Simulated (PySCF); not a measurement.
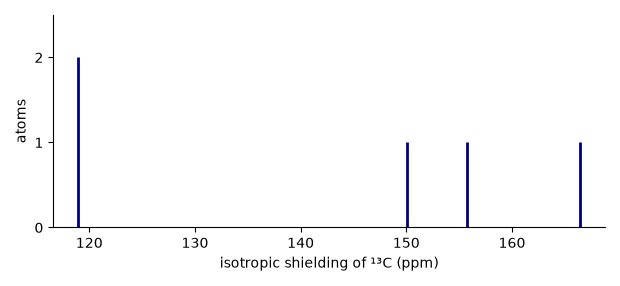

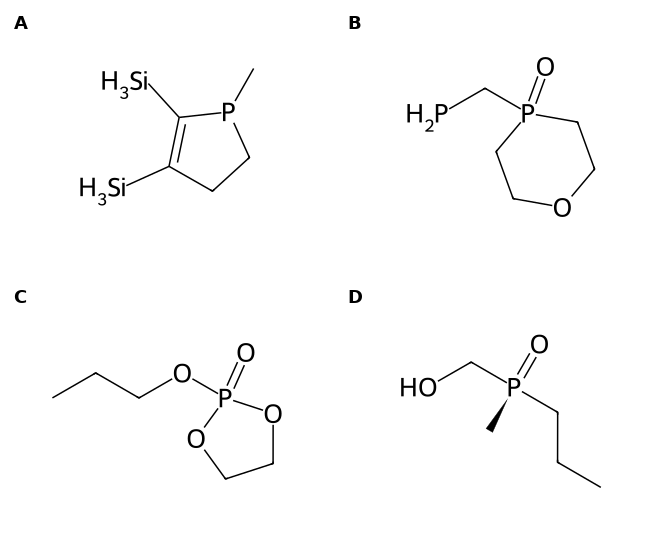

The sticks are computed shieldings of one of the molecules, for one fixed geometry (GFN2-xTB) with near-equal lines merged to their mean. Low shielding means a high chemical shift. Method: GIAO PBE0/pcSseg-1 NMR shielding, non-relativistic, gas phase (PySCF 2.14.0).

Match the spectrum to a structure.

B, `O=P1(CP)CCOCC1`. Its 5 C atoms give lines at 119.0 (2 atoms), 150.0, 155.7, 166.4 ppm.

The geometry is semi-empirical. Around P, Si such bond lengths and angles can be off by a tenth of an ångström or more and by several degrees, and values that hang on the shape move with them.

Run times: 4 timed runs behind this (PBE0/pcSseg-1 NMR shielding; inputs of 21 atoms) took 1.8 to 2.9 min of wall time each, on one thread (processor not recorded).
